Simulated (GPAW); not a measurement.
# Charge redistribution in Ti₂AlC

Ti₂AlC, hexagonal, space group P6₃/mmc (No. 194), with a = 3.068 Å and c = 13.744 Å. Plotted is the density by PBE in GPAW (a 550 eV cutoff and 9 × 9 × 2 k-points) minus the superposed densities of free spherical atoms, in a plane that holds the shortest Ti–C distance. The cell and the atoms were relaxed with PBE first. Orange marks more electrons than in the free atoms, purple fewer; grey discs hide the 0.65 Å about each nucleus in or near the plane.

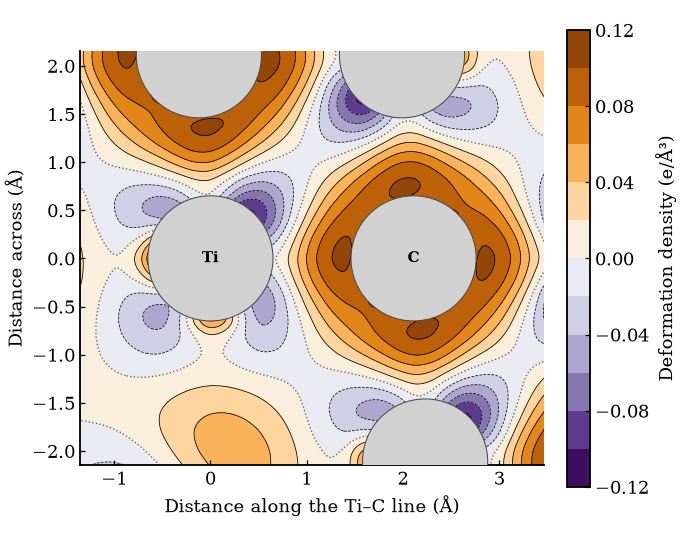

Ti and C are 2.11 Å apart. Along the line between them the deformation density peaks 0.73 Å from C, at 0.110 e/Å³; halfway it is 0.077 e/Å³. Counted over the region closer to an atom than to any other, the charges are C −0.51 e, Al +0.01 e and Ti +0.25 e (positive where electrons were lost). In the whole cell, more than half an ångström from the nuclei, the deformation density runs from −0.156 to 0.142 e/Å³.

Unless a measurement is named, the values are calculated.

The run (GPAW, SCF and density, PBE, Ti2AlC, 8 atoms, k-mesh 9×9×2, cutoff 550 eV) took 63 s on 4 MPI ranks of Intel Xeon Platinum 8259CL at 2.50GHz (Skylake/Cascade Lake), shared host.
